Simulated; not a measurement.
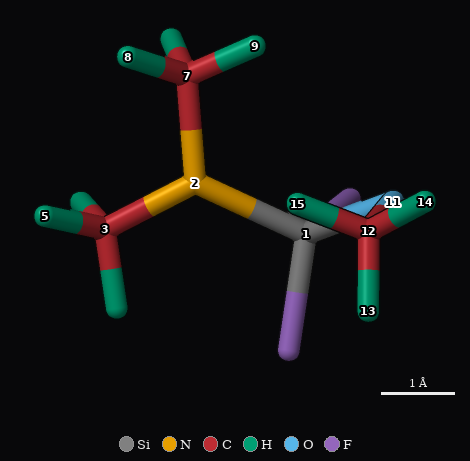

Fig. 1: The input geometry (stick view, seen at a tilt; atoms are numbered from 1 in the order of the input).

# Run report: C3H9F2NOSi, molecular dynamics (part 1 of 6)

- system: C3H9F2NOSi
- method: RKS B3LYP/STO-3G

It belongs to a series of runs on one base structure; here: dynamics from the start. Figures and captions count atoms from 1; the log counts them from 0 in places.

### The input
```yaml
crystal:
  periodic: [false, false, false]
  atoms:
    - { symbol: Si, position_ang: [0.061373, 0.170014, -0.02434] }
    - { symbol: "N", position_ang: [0.221632, -0.203445, 1.674403] }
    - { symbol: C, position_ang: [-0.975024, -0.673764, 2.426844] }
    - { symbol: H, position_ang: [-1.630626, -1.240433, 1.740613] }
    - { symbol: H, position_ang: [-0.675278, -1.345821, 3.254773] }
    - { symbol: H, position_ang: [-1.571362, 0.154084, 2.870534] }
    - { symbol: C, position_ang: [1.16631, 0.582191, 2.516256] }
    - { symbol: H, position_ang: [1.514701, -0.024716, 3.374705] }
    - { symbol: H, position_ang: [2.049686, 0.864212, 1.915001] }
    - { symbol: H, position_ang: [0.719987, 1.514219, 2.928699] }
    - { symbol: O, position_ang: [1.566896, 0.048822, -0.816086] }
    - { symbol: C, position_ang: [2.145082, -1.289336, -0.690666] }
    - { symbol: H, position_ang: [1.561684, -2.068192, -1.23281] }
    - { symbol: H, position_ang: [3.157352, -1.258327, -1.141618] }
    - { symbol: H, position_ang: [2.252511, -1.627726, 0.364191] }
    - { symbol: F, position_ang: [-0.420166, 1.689975, -0.349192] }
    - { symbol: F, position_ang: [-1.05736, -0.855056, -0.618606] }
basis:
  gaussian: { orbitals: STO-3G }
hamiltonian:
  xc: b3lyp
md:
  timestep: 0.25
  n_steps: 300
  ensemble: nvt_nose_hoover
  temperature: 300.0
  initial_velocities: maxwell_boltzmann
  seed: 248753
```

Run as:
```bash
dft run input.yaml --threads 1 --pin off --max-ram 2048MiB --backend cpu --events-out ev --progress --plain --runs-dir out
```

### What the program printed
```
Engine: dft, aarch64-unknown-linux-gnu
Functional definition: B3LYP
  parameter a0 = 0.2
  parameter ax = 0.72
  parameter ac = 0.81
  exchange = (1 - a0 - ax)*slater_x + ax*b88_x + a0*exact_x
  correlation = (1 - ac)*vwn_rpa_c + ac*lyp_c
798 factors; integrals over basis functions are off by at most 1.3e-5 eV
mean field evaluation 1: about -19847.1730 eV, gradient 3.3e1 eV
mean field evaluation 2: about -19847.7136 eV, gradient 3.3e1 eV
mean field evaluation 4: about -19851.0000 eV, gradient 1.1e0 eV
mean field evaluation 8: about -19850.9350 eV, gradient 3.4e-2 eV
mean field -19850.93496980 eV, -729.5084046930 hartree, gradient 2.1e-5 eV, S^2 0.000000; 0 other end points of the search recorded, 0 dependent functions left out
the calculation of the forces begins
reference -19850.93519946 eV, -729.5084131331 hartree; 37, 37 occupied and 16, 16 virtual orbitals, 798 factors
md step     0: t =     0.00 fs  T =   300.0 K  F+E_penalty+E_count = -19850.93496980 eV  E_kin = 0.581670 eV  conserved = -19850.35329980 eV  (22 SCF iters)
these checks for a lower state are left out or cut short: starts, cluster_reference, orbital_swaps, neighbouring_geometries, increment
798 factors; integrals over basis functions are off by at most 1.3e-5 eV
mean field evaluation 16: about -19850.9307 eV, gradient 3.4e-1 eV
mean field -19850.93118948 eV, -729.5082657689 hartree, gradient 2.1e-5 eV, S^2 0.000000; 0 other end points of the search recorded, 0 dependent functions left out
the calculation of the forces begins
reference -19850.93141916 eV, -729.5082742096 hartree; 37, 37 occupied and 16, 16 virtual orbitals, 798 factors
md step     1: t =     0.25 fs  T =   298.1 K  F+E_penalty+E_count = -19850.93118948 eV  E_kin = 0.577899 eV  conserved = -19850.35329027 eV  (21 SCF iters)
[... from here on the SCF iterations and repeated set-up lines of each step are left out, up to the last step ...]
md step     2: t =     0.50 fs  T =   292.3 K  F+E_penalty+E_count = -19850.91997141 eV  E_kin = 0.566724 eV  conserved = -19850.35324709 eV  (21 SCF iters)
md step     3: t =     0.75 fs  T =   283.1 K  F+E_penalty+E_count = -19850.90203080 eV  E_kin = 0.548859 eV  conserved = -19850.35317256 eV  (20 SCF iters)
md step     4: t =     1.00 fs  T =   271.0 K  F+E_penalty+E_count = -19850.87857696 eV  E_kin = 0.525505 eV  conserved = -19850.35307241 eV  (20 SCF iters)
md step     5: t =     1.25 fs  T =   257.0 K  F+E_penalty+E_count = -19850.85121951 eV  E_kin = 0.498266 eV  conserved = -19850.35295585 eV  (20 SCF iters)
md step     6: t =     1.50 fs  T =   241.9 K  F+E_penalty+E_count = -19850.82182244 eV  E_kin = 0.468992 eV  conserved = -19850.35283445 eV  (20 SCF iters)
md step     7: t =     1.75 fs  T =   226.7 K  F+E_penalty+E_count = -19850.79231960 eV  E_kin = 0.439606 eV  conserved = -19850.35272124 eV  (21 SCF iters)
md step     8: t =     2.00 fs  T =   212.4 K  F+E_penalty+E_count = -19850.76451128 eV  E_kin = 0.411894 eV  conserved = -19850.35262834 eV  (20 SCF iters)
md step     9: t =     2.25 fs  T =   199.8 K  F+E_penalty+E_count = -19850.73987240 eV  E_kin = 0.387323 eV  conserved = -19850.35256558 eV  (20 SCF iters)
md step    10: t =     2.50 fs  T =   189.2 K  F+E_penalty+E_count = -19850.71940017 eV  E_kin = 0.366885 eV  conserved = -19850.35253855 eV  (21 SCF iters)
md step    11: t =     2.75 fs  T =   181.0 K  F+E_penalty+E_count = -19850.70352716 eV  E_kin = 0.351011 eV  conserved = -19850.35254762 eV  (20 SCF iters)
md step    12: t =     3.00 fs  T =   175.1 K  F+E_penalty+E_count = -19850.69211337 eV  E_kin = 0.339565 eV  conserved = -19850.35258833 eV  (21 SCF iters)
md step    13: t =     3.25 fs  T =   171.2 K  F+E_penalty+E_count = -19850.68451487 eV  E_kin = 0.331914 eV  conserved = -19850.35265231 eV  (21 SCF iters)
md step    14: t =     3.50 fs  T =   168.7 K  F+E_penalty+E_count = -19850.67971403 eV  E_kin = 0.327049 eV  conserved = -19850.35272886 eV  (21 SCF iters)
md step    15: t =     3.75 fs  T =   167.0 K  F+E_penalty+E_count = -19850.67648608 eV  E_kin = 0.323757 eV  conserved = -19850.35280689 eV  (19 SCF iters)
md step    16: t =     4.00 fs  T =   165.4 K  F+E_penalty+E_count = -19850.67357385 eV  E_kin = 0.320791 eV  conserved = -19850.35287646 eV  (20 SCF iters)
md step    17: t =     4.25 fs  T =   163.5 K  F+E_penalty+E_count = -19850.66984560 eV  E_kin = 0.317026 eV  conserved = -19850.35292989 eV  (20 SCF iters)
md step    18: t =     4.50 fs  T =   160.7 K  F+E_penalty+E_count = -19850.66441888 eV  E_kin = 0.311586 eV  conserved = -19850.35296229 eV  (20 SCF iters)
md step    19: t =     4.75 fs  T =   156.7 K  F+E_penalty+E_count = -19850.65674157 eV  E_kin = 0.303920 eV  conserved = -19850.35297148 eV  (20 SCF iters)
md step    20: t =     5.00 fs  T =   151.6 K  F+E_penalty+E_count = -19850.64662964 eV  E_kin = 0.293843 eV  conserved = -19850.35295787 eV  (20 SCF iters)
md step    21: t =     5.25 fs  T =   145.2 K  F+E_penalty+E_count = -19850.63426546 eV  E_kin = 0.281535 eV  conserved = -19850.35292362 eV  (24 SCF iters)
md step    22: t =     5.50 fs  T =   138.0 K  F+E_penalty+E_count = -19850.62016489 eV  E_kin = 0.267509 eV  conserved = -19850.35287243 eV  (20 SCF iters)
md step    23: t =     5.75 fs  T =   130.3 K  F+E_penalty+E_count = -19850.60512012 eV  E_kin = 0.252551 eV  conserved = -19850.35280921 eV  (20 SCF iters)
md step    24: t =     6.00 fs  T =   122.6 K  F+E_penalty+E_count = -19850.59012429 eV  E_kin = 0.237650 eV  conserved = -19850.35273860 eV  (20 SCF iters)
md step    25: t =     6.25 fs  T =   115.5 K  F+E_penalty+E_count = -19850.57628825 eV  E_kin = 0.223910 eV  conserved = -19850.35266694 eV  (20 SCF iters)
md step    26: t =     6.50 fs  T =   109.6 K  F+E_penalty+E_count = -19850.56474676 eV  E_kin = 0.212460 eV  conserved = -19850.35259978 eV  (21 SCF iters)
md step    27: t =     6.75 fs  T =   105.4 K  F+E_penalty+E_count = -19850.55656665 eV  E_kin = 0.204363 eV  conserved = -19850.35254260 eV  (21 SCF iters)
md step    28: t =     7.00 fs  T =   103.4 K  F+E_penalty+E_count = -19850.55265736 eV  E_kin = 0.200522 eV  conserved = -19850.35250041 eV  (21 SCF iters)
md step    29: t =     7.25 fs  T =   104.0 K  F+E_penalty+E_count = -19850.55369029 eV  E_kin = 0.201605 eV  conserved = -19850.35247729 eV  (21 SCF iters)
md step    30: t =     7.50 fs  T =   107.3 K  F+E_penalty+E_count = -19850.56003306 eV  E_kin = 0.207979 eV  conserved = -19850.35247614 eV  (21 SCF iters)
md step    31: t =     7.75 fs  T =   113.3 K  F+E_penalty+E_count = -19850.57170355 eV  E_kin = 0.219661 eV  conserved = -19850.35249815 eV  (21 SCF iters)
md step    32: t =     8.00 fs  T =   121.9 K  F+E_penalty+E_count = -19850.58834935 eV  E_kin = 0.236298 eV  conserved = -19850.35254313 eV  (21 SCF iters)
md step    33: t =     8.25 fs  T =   132.6 K  F+E_penalty+E_count = -19850.60925414 eV  E_kin = 0.257179 eV  conserved = -19850.35260879 eV  (20 SCF iters)
md step    34: t =     8.50 fs  T =   145.1 K  F+E_penalty+E_count = -19850.63337393 eV  E_kin = 0.281264 eV  conserved = -19850.35269121 eV  (21 SCF iters)
md step    35: t =     8.75 fs  T =   158.5 K  F+E_penalty+E_count = -19850.65940053 eV  E_kin = 0.307251 eV  conserved = -19850.35278488 eV  (21 SCF iters)
md step    36: t =     9.00 fs  T =   172.1 K  F+E_penalty+E_count = -19850.68584959 eV  E_kin = 0.333662 eV  conserved = -19850.35288328 eV  (21 SCF iters)
md step    37: t =     9.25 fs  T =   185.1 K  F+E_penalty+E_count = -19850.71116692 eV  E_kin = 0.358950 eV  conserved = -19850.35297896 eV  (21 SCF iters)
md step    38: t =     9.50 fs  T =   196.8 K  F+E_penalty+E_count = -19850.73384736 eV  E_kin = 0.381619 eV  conserved = -19850.35306424 eV  (20 SCF iters)
md step    39: t =     9.75 fs  T =   206.5 K  F+E_penalty+E_count = -19850.75255702 eV  E_kin = 0.400341 eV  conserved = -19850.35313172 eV  (20 SCF iters)
md step    40: t =    10.00 fs  T =   213.6 K  F+E_penalty+E_count = -19850.76625004 eV  E_kin = 0.414075 eV  conserved = -19850.35317503 eV  (20 SCF iters)
md step    41: t =    10.25 fs  T =   217.7 K  F+E_penalty+E_count = -19850.77426921 eV  E_kin = 0.422168 eV  conserved = -19850.35318953 eV  (20 SCF iters)
md step    42: t =    10.50 fs  T =   218.9 K  F+E_penalty+E_count = -19850.77641875 eV  E_kin = 0.424425 eV  conserved = -19850.35317255 eV  (20 SCF iters)
md step    43: t =    10.75 fs  T =   217.2 K  F+E_penalty+E_count = -19850.77299994 eV  E_kin = 0.421146 eV  conserved = -19850.35312494 eV  (20 SCF iters)
md step    44: t =    11.00 fs  T =   213.1 K  F+E_penalty+E_count = -19850.76479693 eV  E_kin = 0.413109 eV  conserved = -19850.35305086 eV  (20 SCF iters)
md step    45: t =    11.25 fs  T =   207.1 K  F+E_penalty+E_count = -19850.75300902 eV  E_kin = 0.401506 eV  conserved = -19850.35295757 eV  (23 SCF iters)
md step    46: t =    11.50 fs  T =   200.0 K  F+E_penalty+E_count = -19850.73913093 eV  E_kin = 0.387820 eV  conserved = -19850.35285578 eV  (21 SCF iters)
md step    47: t =    11.75 fs  T =   192.7 K  F+E_penalty+E_count = -19850.72478759 eV  E_kin = 0.373664 eV  conserved = -19850.35275731 eV  (20 SCF iters)
md step    48: t =    12.00 fs  T =   186.0 K  F+E_penalty+E_count = -19850.71154652 eV  E_kin = 0.360593 eV  conserved = -19850.35267403 eV  (20 SCF iters)
md step    49: t =    12.25 fs  T =   180.5 K  F+E_penalty+E_count = -19850.70073208 eV  E_kin = 0.349923 eV  conserved = -19850.35261594 eV  (20 SCF iters)
md step    50: t =    12.50 fs  T =   176.7 K  F+E_penalty+E_count = -19850.69327044 eV  E_kin = 0.342574 eV  conserved = -19850.35258895 eV  (20 SCF iters)
md step    51: t =    12.75 fs  T =   174.8 K  F+E_penalty+E_count = -19850.68959322 eV  E_kin = 0.338977 eV  conserved = -19850.35259502 eV  (20 SCF iters)
md step    52: t =    13.00 fs  T =   174.9 K  F+E_penalty+E_count = -19850.68961041 eV  E_kin = 0.339045 eV  conserved = -19850.35263091 eV  (20 SCF iters)
md step    53: t =    13.25 fs  T =   176.5 K  F+E_penalty+E_count = -19850.69275795 eV  E_kin = 0.342224 eV  conserved = -19850.35268966 eV  (20 SCF iters)
md step    54: t =    13.50 fs  T =   179.3 K  F+E_penalty+E_count = -19850.69810474 eV  E_kin = 0.347591 eV  conserved = -19850.35276208 eV  (21 SCF iters)
md step    55: t =    13.75 fs  T =   182.6 K  F+E_penalty+E_count = -19850.70449702 eV  E_kin = 0.354003 eV  conserved = -19850.35283799 eV  (21 SCF iters)
md step    56: t =    14.00 fs  T =   185.8 K  F+E_penalty+E_count = -19850.71071592 eV  E_kin = 0.360251 eV  conserved = -19850.35290845 eV  (21 SCF iters)
md step    57: t =    14.25 fs  T =   188.4 K  F+E_penalty+E_count = -19850.71562187 eV  E_kin = 0.365202 eV  conserved = -19850.35296590 eV  (21 SCF iters)
md step    58: t =    14.50 fs  T =   189.8 K  F+E_penalty+E_count = -19850.71827283 eV  E_kin = 0.367919 eV  conserved = -19850.35300569 eV  (21 SCF iters)
md step    59: t =    14.75 fs  T =   189.7 K  F+E_penalty+E_count = -19850.71800383 eV  E_kin = 0.367738 eV  conserved = -19850.35302506 eV  (21 SCF iters)
md step    60: t =    15.00 fs  T =   187.9 K  F+E_penalty+E_count = -19850.71447080 eV  E_kin = 0.364315 eV  conserved = -19850.35302422 eV  (21 SCF iters)
md step    61: t =    15.25 fs  T =   184.5 K  F+E_penalty+E_count = -19850.70765692 eV  E_kin = 0.357630 eV  conserved = -19850.35300404 eV  (21 SCF iters)
md step    62: t =    15.50 fs  T =   179.5 K  F+E_penalty+E_count = -19850.69785481 eV  E_kin = 0.347973 eV  conserved = -19850.35296761 eV  (21 SCF iters)
md step    63: t =    15.75 fs  T =   173.2 K  F+E_penalty+E_count = -19850.68562368 eV  E_kin = 0.335898 eV  conserved = -19850.35291810 eV  (21 SCF iters)
md step    64: t =    16.00 fs  T =   166.2 K  F+E_penalty+E_count = -19850.67173442 eV  E_kin = 0.322172 eV  conserved = -19850.35285995 eV  (21 SCF iters)
md step    65: t =    16.25 fs  T =   158.7 K  F+E_penalty+E_count = -19850.65710170 eV  E_kin = 0.307703 eV  conserved = -19850.35279748 eV  (21 SCF iters)
md step    66: t =    16.50 fs  T =   151.4 K  F+E_penalty+E_count = -19850.64271160 eV  E_kin = 0.293474 eV  conserved = -19850.35273573 eV  (21 SCF iters)
md step    67: t =    16.75 fs  T =   144.6 K  F+E_penalty+E_count = -19850.62954429 eV  E_kin = 0.280460 eV  conserved = -19850.35267918 eV  (20 SCF iters)
md step    68: t =    17.00 fs  T =   139.0 K  F+E_penalty+E_count = -19850.61849899 eV  E_kin = 0.269555 eV  conserved = -19850.35263223 eV  (23 SCF iters)
md step    69: t =    17.25 fs  T =   134.9 K  F+E_penalty+E_count = -19850.61032267 eV  E_kin = 0.261505 eV  conserved = -19850.35259878 eV  (20 SCF iters)
md step    70: t =    17.50 fs  T =   132.5 K  F+E_penalty+E_count = -19850.60554800 eV  E_kin = 0.256840 eV  conserved = -19850.35258185 eV  (20 SCF iters)
md step    71: t =    17.75 fs  T =   131.9 K  F+E_penalty+E_count = -19850.60444516 eV  E_kin = 0.255829 eV  conserved = -19850.35258330 eV  (20 SCF iters)
md step    72: t =    18.00 fs  T =   133.3 K  F+E_penalty+E_count = -19850.60699204 eV  E_kin = 0.258451 eV  conserved = -19850.35260367 eV  (19 SCF iters)
md step    73: t =    18.25 fs  T =   136.4 K  F+E_penalty+E_count = -19850.61286616 eV  E_kin = 0.264385 eV  conserved = -19850.35264206 eV  (19 SCF iters)
md step    74: t =    18.50 fs  T =   140.8 K  F+E_penalty+E_count = -19850.62146045 eV  E_kin = 0.273029 eV  conserved = -19850.35269595 eV  (19 SCF iters)
md step    75: t =    18.75 fs  T =   146.2 K  F+E_penalty+E_count = -19850.63192382 eV  E_kin = 0.283535 eV  conserved = -19850.35276165 eV  (20 SCF iters)
md step    76: t =    19.00 fs  T =   152.1 K  F+E_penalty+E_count = -19850.64322324 eV  E_kin = 0.294878 eV  conserved = -19850.35283357 eV  (20 SCF iters)
md step    77: t =    19.25 fs  T =   157.8 K  F+E_penalty+E_count = -19850.65422733 eV  E_kin = 0.305931 eV  conserved = -19850.35290593 eV  (20 SCF iters)
md step    78: t =    19.50 fs  T =   162.8 K  F+E_penalty+E_count = -19850.66380190 eV  E_kin = 0.315567 eV  conserved = -19850.35297215 eV  (20 SCF iters)
md step    79: t =    19.75 fs  T =   166.5 K  F+E_penalty+E_count = -19850.67091364 eV  E_kin = 0.322758 eV  conserved = -19850.35302585 eV  (20 SCF iters)
md step    80: t =    20.00 fs  T =   168.5 K  F+E_penalty+E_count = -19850.67473185 eV  E_kin = 0.326678 eV  conserved = -19850.35306122 eV  (20 SCF iters)
md step    81: t =    20.25 fs  T =   168.5 K  F+E_penalty+E_count = -19850.67471894 eV  E_kin = 0.326792 eV  conserved = -19850.35307383 eV  (20 SCF iters)
md step    82: t =    20.50 fs  T =   166.6 K  F+E_penalty+E_count = -19850.67069871 eV  E_kin = 0.322925 eV  conserved = -19850.35306133 eV  (20 SCF iters)
md step    83: t =    20.75 fs  T =   162.6 K  F+E_penalty+E_count = -19850.66289181 eV  E_kin = 0.315296 eV  conserved = -19850.35302368 eV  (20 SCF iters)
md step    84: t =    21.00 fs  T =   157.1 K  F+E_penalty+E_count = -19850.65191141 eV  E_kin = 0.304513 eV  conserved = -19850.35296441 eV  (20 SCF iters)
md step    85: t =    21.25 fs  T =   150.4 K  F+E_penalty+E_count = -19850.63871139 eV  E_kin = 0.291523 eV  conserved = -19850.35288922 eV  (20 SCF iters)
md step    86: t =    21.50 fs  T =   143.1 K  F+E_penalty+E_count = -19850.62449282 eV  E_kin = 0.277517 eV  conserved = -19850.35280625 eV  (20 SCF iters)
md step    87: t =    21.75 fs  T =   136.1 K  F+E_penalty+E_count = -19850.61057511 eV  E_kin = 0.263806 eV  conserved = -19850.35272499 eV  (20 SCF iters)
md step    88: t =    22.00 fs  T =   129.8 K  F+E_penalty+E_count = -19850.59824835 eV  E_kin = 0.251672 eV  conserved = -19850.35265462 eV  (20 SCF iters)
md step    89: t =    22.25 fs  T =   124.9 K  F+E_penalty+E_count = -19850.58862884 eV  E_kin = 0.242222 eV  conserved = -19850.35260284 eV  (20 SCF iters)
md step    90: t =    22.50 fs  T =   121.9 K  F+E_penalty+E_count = -19850.58253868 eV  E_kin = 0.236277 eV  conserved = -19850.35257457 eV  (20 SCF iters)
md step    91: t =    22.75 fs  T =   120.8 K  F+E_penalty+E_count = -19850.58042781 eV  E_kin = 0.234285 eV  conserved = -19850.35257140 eV  (20 SCF iters)
md step    92: t =    23.00 fs  T =   121.9 K  F+E_penalty+E_count = -19850.58234795 eV  E_kin = 0.236303 eV  conserved = -19850.35259163 eV  (23 SCF iters)
md step    93: t =    23.25 fs  T =   124.8 K  F+E_penalty+E_count = -19850.58797795 eV  E_kin = 0.242016 eV  conserved = -19850.35263050 eV  (20 SCF iters)
md step    94: t =    23.50 fs  T =   129.4 K  F+E_penalty+E_count = -19850.59669345 eV  E_kin = 0.250807 eV  conserved = -19850.35268274 eV  (20 SCF iters)
md step    95: t =    23.75 fs  T =   135.1 K  F+E_penalty+E_count = -19850.60765911 eV  E_kin = 0.261849 eV  conserved = -19850.35274073 eV  (20 SCF iters)
md step    96: t =    24.00 fs  T =   141.4 K  F+E_penalty+E_count = -19850.61993688 eV  E_kin = 0.274211 eV  conserved = -19850.35279849 eV  (20 SCF iters)
md step    97: t =    24.25 fs  T =   148.0 K  F+E_penalty+E_count = -19850.63258457 eV  E_kin = 0.286958 eV  conserved = -19850.35285087 eV  (20 SCF iters)
md step    98: t =    24.50 fs  T =   154.3 K  F+E_penalty+E_count = -19850.64474043 eV  E_kin = 0.299230 eV  conserved = -19850.35289400 eV  (20 SCF iters)
md step    99: t =    24.75 fs  T =   160.0 K  F+E_penalty+E_count = -19850.65568643 eV  E_kin = 0.310313 eV  conserved = -19850.35292549 eV  (21 SCF iters)
md step   100: t =    25.00 fs  T =   164.9 K  F+E_penalty+E_count = -19850.66488906 eV  E_kin = 0.319672 eV  conserved = -19850.35294423 eV  (21 SCF iters)
md step   101: t =    25.25 fs  T =   168.6 K  F+E_penalty+E_count = -19850.67201948 eV  E_kin = 0.326979 eV  conserved = -19850.35295009 eV  (21 SCF iters)
md step   102: t =    25.50 fs  T =   171.3 K  F+E_penalty+E_count = -19850.67695661 eV  E_kin = 0.332110 eV  conserved = -19850.35294389 eV  (21 SCF iters)
```

Cost: the B3LYP/STO-3G dynamics run behind this (17 atoms in its input) took 22 min of wall time on one thread of Arm Neoverse V2, with a peak memory of 0.15 GiB. The host was shared, so the time is rough. The program was a development build.
